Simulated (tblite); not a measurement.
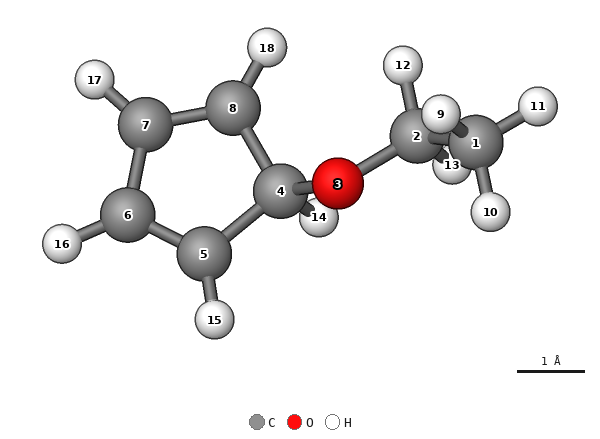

Fig. 1: The input geometry (ball-and-stick view, seen at a tilt; atoms are numbered from 1 in the order of the input).

## Run report: C7H10O, molecular dynamics

System: C7H10O, SMILES CCOC1C=CC=C1.
Method: GFN2-xTB Langevin dynamics, gas phase (tblite 0.8.0).

The program's output
```
t/fs     T/K      E/eV
    0.0   254.5   -655.62861
   25.0   185.3   -655.26164
   50.0   245.8   -655.22793
   75.0   219.7   -655.00300
  100.0   206.8   -654.93857
  125.0   287.1   -655.03376
  150.0   297.8   -654.91025
  175.0   277.5   -654.90385
  200.0   315.4   -654.98165
  225.0   346.2   -654.93865
  250.0   304.4   -654.83754
  275.0   352.7   -655.03426
  300.0   293.4   -654.74528
  325.0   354.4   -654.93965
  350.0   242.2   -654.82697
  375.0   228.0   -654.95271
  400.0   304.5   -655.21175
  425.0   286.2   -655.09469
  450.0   255.2   -655.02520
  475.0   346.5   -654.97856
  500.0   318.6   -654.85299
  525.0   400.2   -655.02842
  550.0   232.3   -654.69189
  575.0   278.2   -654.92552
  600.0   335.7   -655.06491
  625.0   318.1   -654.91749
  650.0   313.6   -654.81716
  675.0   280.7   -654.71528
  700.0   385.7   -654.94720
  725.0   241.9   -654.87178
  750.0   239.5   -654.96496
  775.0   244.7   -655.09624
  800.0   315.8   -655.20238
  825.0   274.5   -654.85452
  850.0   263.6   -654.93979
  875.0   292.0   -654.97825
  900.0   251.9   -654.88025
  925.0   293.9   -654.91063
  950.0   324.0   -654.91249
  975.0   334.1   -655.00449
 1000.0   275.7   -654.93680
```

Trajectory as extended XYZ (Å, eV, eV/Å), 6 of the 41 frames kept, from step=0 to step=40
```
18
Properties=species:S:1:pos:R:3:forces:R:3 step=0 time_fs=0.0 energy=-655.62861 temperature=254.5
C    -3.0174   -0.0038   -0.2155   -0.0033   0.0068  -0.0031
C    -1.6329   -0.6282   -0.1500    0.0000  -0.0011  -0.0046
O    -0.6981    0.3310   -0.5941    0.0008  -0.0033   0.0000
C     0.6171   -0.1441   -0.7195    0.0007  -0.0036   0.0017
C     1.5178    0.8571   -1.3906    0.0007   0.0000   0.0055
C     2.6341    1.0021   -0.6718    0.0027  -0.0016  -0.0025
C     2.5505    0.1808    0.5247   -0.0004  -0.0020  -0.0002
C     1.3795   -0.4613    0.5460   -0.0042   0.0016   0.0006
H    -3.0521    0.8785    0.4173   -0.0012  -0.0064   0.0032
H    -3.2396    0.2965   -1.2359   -0.0032  -0.0069   0.0048
H    -3.7639   -0.7185    0.1206    0.0021   0.0085  -0.0024
H    -1.4085   -0.9388    0.8810    0.0006   0.0021  -0.0067
H    -1.5853   -1.5225   -0.7938    0.0047  -0.0004   0.0060
H     0.6177   -1.0690   -1.3355   -0.0025   0.0029  -0.0050
H     1.2478    1.3370   -2.3113    0.0010  -0.0021   0.0052
H     3.4782    1.6243   -0.9095   -0.0002   0.0024  -0.0023
H     3.3279    0.1251    1.2661    0.0025   0.0030  -0.0005
H     1.0181   -1.1399    1.2956   -0.0009   0.0000   0.0004
18
Properties=species:S:1:pos:R:3:forces:R:3 step=8 time_fs=200.0 energy=-654.98165 temperature=315.4
C    -2.8933   -0.2342    0.6912   -0.5070  -1.3358   2.4866
C    -1.6898   -0.9498    0.0481   -1.3472   0.1891  -0.0260
O    -0.8457    0.0061   -0.5496    1.6064  -0.8441   0.2675
C     0.5014   -0.5111   -0.8171   -0.9119  -0.3824   0.4259
C     1.3099    0.4350   -1.6583   -2.0432  -1.0523  -0.9342
C     2.4444    0.7109   -1.0886    1.7609   1.2480   0.4803
C     2.5033    0.1410    0.2309    0.9796  -0.5908   1.2518
C     1.4067   -0.6018    0.4140   -0.2082   0.1261  -0.5558
H    -2.8553   -0.0640    1.8059    0.8376  -0.0783  -0.8692
H    -3.0384    0.7155    0.2781   -0.2240   1.0657  -0.8972
H    -3.8238   -0.8425    0.6694    0.6067   0.2756  -0.7390
H    -1.2442   -1.7057    0.6908    0.5861   0.4906   0.5786
H    -2.1471   -1.5687   -0.7128   -0.1078  -0.3040  -1.0080
H     0.3637   -1.5420   -1.3384    0.4000   1.2876   0.6621
H     0.9408    0.6940   -2.6133   -0.0875   0.3594  -0.6401
H     3.1961    1.3637   -1.4885    0.2034   0.0328  -0.0479
H     3.3762    0.2558    0.9483   -1.3316  -0.1384  -1.0546
H     1.1541   -1.1738    1.2628   -0.2125  -0.3488   0.6190
18
Properties=species:S:1:pos:R:3:forces:R:3 step=16 time_fs=400.0 energy=-655.21175 temperature=304.5
C    -2.5377   -0.2434    0.5932    0.3286  -0.4936   0.8088
C    -1.3399   -1.0845    0.2331    0.2871  -0.6793  -0.8756
O    -0.4655   -0.1909   -0.4625    0.0471  -0.3598   0.6532
C     0.8048   -0.7070   -0.7035    0.7794  -0.1285  -0.3258
C     1.7267    0.2118   -1.5104   -0.4291  -0.9254   0.6053
C     2.9253    0.2428   -0.9233    0.7323   1.0686  -0.0082
C     2.8712   -0.4480    0.3568   -0.5854   0.2627   0.1692
C     1.6343   -0.9592    0.5167    0.9404   0.0743   0.3731
H    -2.0884    0.5340    1.2073   -0.5430   0.1546   0.3186
H    -2.9209    0.2448   -0.2994   -0.4096  -0.3895   0.2209
H    -3.2163   -0.9067    1.1801    0.0816   1.0002  -0.6781
H    -0.9542   -1.6636    1.1139    0.2481   1.0482  -0.3520
H    -1.5715   -1.8903   -0.4752   -0.3690  -0.1508  -0.2657
H     0.7501   -1.6867   -1.2621   -0.1228   0.4136   0.1121
H     1.3548    0.6149   -2.4111    0.0658   0.3779  -0.6098
H     3.8098    0.8562   -1.2199   -0.9271  -0.7949   0.0990
H     3.6595   -0.3580    1.0972   -0.1871  -0.3798  -0.2735
H     1.2530   -1.4601    1.3852    0.0627  -0.0987   0.0284
18
Properties=species:S:1:pos:R:3:forces:R:3 step=24 time_fs=600.0 energy=-655.06491 temperature=335.7
C    -2.7114   -0.3581    0.5318   -1.1934  -0.5601   1.4077
C    -1.4737   -1.1564    0.1176   -0.7013   0.1816  -0.6706
O    -0.4569   -0.1960   -0.1030   -1.8263   0.6833   0.5149
C     0.7354   -0.6541   -0.5583    0.7342  -0.6588  -0.4386
C     1.5276    0.4639   -1.2339    0.0017  -0.9246   0.9166
C     2.7752    0.4474   -0.7365   -1.1763   0.0744  -0.3780
C     2.8336   -0.5780    0.2848    1.3852   0.4330   0.7487
C     1.7021   -1.2279    0.4921   -0.8940   0.5559  -1.6752
H    -2.4017    0.1312    1.4501   -0.1640   0.2705   0.2136
H    -3.1010    0.4525   -0.1171    0.6192  -0.9734  -0.0665
H    -3.5826   -1.0475    0.8368    1.2654   0.8761  -0.7177
H    -1.1517   -1.8626    0.8963   -0.2469   0.1083   0.1138
H    -1.7433   -1.7707   -0.7787    0.5737   0.3960   0.0752
H     0.4934   -1.4598   -1.2704    0.4732  -0.1807  -0.4633
H     1.0515    1.1817   -1.8609   -0.0270  -0.0284  -0.3359
H     3.5262    1.1131   -1.1091    0.4399  -0.0804   0.4074
H     3.6513   -0.6600    0.9609    0.8321  -0.2285   0.0015
H     1.5109   -2.1121    1.0544   -0.0954   0.0558   0.3463
18
Properties=species:S:1:pos:R:3:forces:R:3 step=32 time_fs=800.0 energy=-655.20238 temperature=315.8
C    -2.8200   -0.4775    0.2316   -0.7368  -0.4187  -0.0493
C    -1.4234   -1.0980    0.1047   -0.9748   0.1487  -0.5097
O    -0.4675   -0.1102   -0.2079   -0.5375  -0.3170   0.2513
C     0.7330   -0.6893   -0.5457    1.4947  -0.5160  -0.6289
C     1.6898    0.3428   -1.1745   -2.0413  -0.3535   0.2124
C     2.8515    0.2479   -0.5435   -0.1275   0.2151  -0.0511
C     2.8113   -0.7579    0.4894   -0.0280  -0.9047   0.3962
C     1.5972   -1.3537    0.5376    0.7419   1.7956  -0.5443
H    -2.6535    0.5312    0.6064   -0.4068  -0.2622   0.4984
H    -3.4208   -0.3442   -0.7058    0.9166  -0.3743   0.5444
H    -3.4128   -1.1795    0.8912    0.4849   1.2549  -0.4866
H    -1.2029   -1.6128    1.0404    0.2767   0.0461   0.1879
H    -1.4410   -1.8443   -0.6950    0.1001  -0.2798  -0.1505
H     0.5965   -1.5108   -1.3115   -0.1097   0.3903   0.1973
H     1.2044    1.0206   -1.8980    0.9835  -0.4808   0.4988
H     3.6743    0.8784   -0.7195    0.8982   0.3904  -0.1629
H     3.6941   -1.0146    1.0956   -0.6536   0.1707  -0.3633
H     1.2723   -2.0469    1.2656   -0.2804  -0.5049   0.1601
18
Properties=species:S:1:pos:R:3:forces:R:3 step=40 time_fs=1000.0 energy=-654.93680 temperature=275.7
C    -2.6860   -0.4842    0.3417   -0.2432  -1.3424  -0.9634
C    -1.3217   -1.1153    0.1101    0.2325   2.8450   0.5271
O    -0.3755   -0.0566   -0.2381   -1.5930  -0.4617  -0.0636
C     0.7722   -0.5791   -0.8019    0.1889   0.0015   0.8399
C     1.8481    0.4447   -0.7205   -2.2823   2.2394  -1.4254
C     2.8867   -0.0234   -0.1270    3.7151  -0.6764   1.3099
C     2.6547   -1.4036    0.2055   -1.9245  -2.1829   0.7102
C     1.3518   -1.7523   -0.0513    1.7578   1.1571  -0.3789
H    -2.5655    0.3619    0.9529    0.0919   1.0361   0.5931
H    -3.2057   -0.2297   -0.5789    0.0574   0.0509   0.0451
H    -3.2396   -1.2454    0.8826   -0.4441   0.0965  -0.0092
H    -1.0468   -1.4194    1.0892    0.6317  -0.9140   0.8957
H    -1.2621   -1.8762   -0.6091   -0.2945  -1.0327  -0.9603
H     0.6433   -0.8933   -1.8273   -0.3310  -0.1623  -0.8480
H     1.6688    1.4815   -0.9908   -0.0060  -0.3942  -0.1558
H     3.8305    0.5324    0.0739   -0.8362  -0.6996  -0.1143
H     3.2562   -2.1505    0.7030    0.5763   0.5414  -0.0184
H     0.7379   -2.6193    0.1255    0.7034  -0.1016   0.0161
```

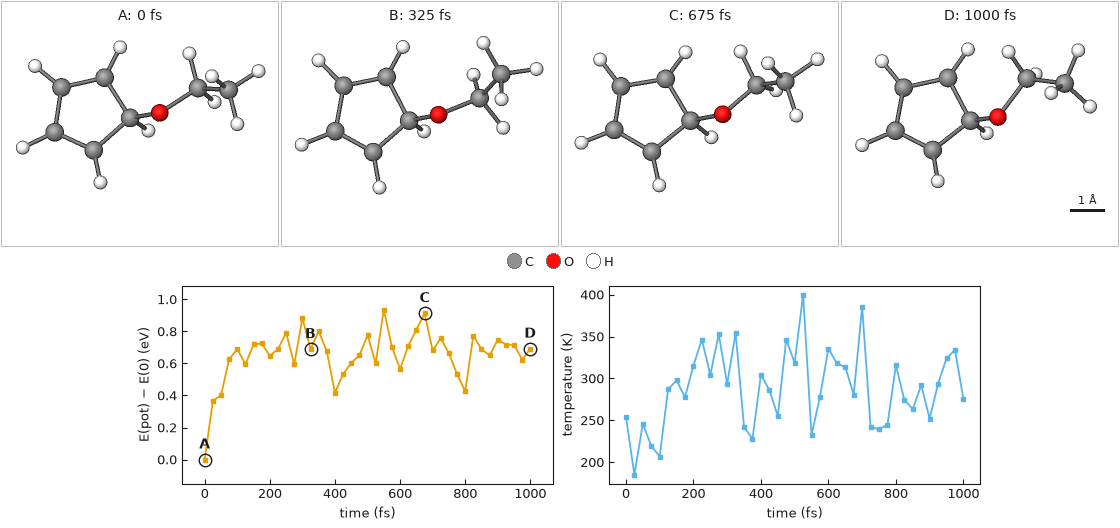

Fig. 2: Frames of the molecular dynamics (ball-and-stick, seen at a tilt) above the curves, on which the letters mark them. The trajectory kept here has 41 frames over 1000 fs. The temperature starts at 254 K, ranges from 185 to 400 K and averages 296 K over the second half. The potential energy ends 0.692 eV above its first value. After an unweighted best fit of the last frame on the first, the root-mean-square displacement is 0.44 Å, and H12 has moved furthest (0.76 Å).

This output came from the following input.

Input
```
{"job": {"kind": "md", "xc": "GFN2-xTB", "basis": "xTB", "temperature": 300, "steps": 2000, "every": 50}, "charge": 0, "multiplicity": 1}
C     -3.017393    -0.003822    -0.215524
C     -1.632855    -0.628239    -0.150021
O     -0.698119     0.331031    -0.594078
C      0.617104    -0.144125    -0.719530
C      1.517849     0.857129    -1.390629
C      2.634128     1.002059    -0.671813
C      2.550508     0.180822     0.524672
C      1.379548    -0.461297     0.545962
H     -3.052114     0.878481     0.417321
H     -3.239559     0.296537    -1.235917
H     -3.763872    -0.718463     0.120598
H     -1.408460    -0.938793     0.880986
H     -1.585272    -1.522458    -0.793844
H      0.617720    -1.069017    -1.335476
H      1.247825     1.337014    -2.311260
H      3.478157     1.624261    -0.909516
H      3.327941     0.125131     1.266089
H      1.018104    -1.139933     1.295562
```

The first line tells a small driver script what to run in tblite; the rest is the geometry in Å.

Launched with:
```bash
OMP_NUM_THREADS=1 python <driver script> task.json out
```

Key numbers

- outcome: finished
- mean temperature over the second half: 296 K
- trajectory: 41 frames kept, 1000 fs
- hardware: 1 CPU thread, shared host
- wall time: 19 s
- peak memory: 0.18 GiB

Hardware: one thread of Intel Xeon at 2.7 GHz. The machine was shared with other jobs.
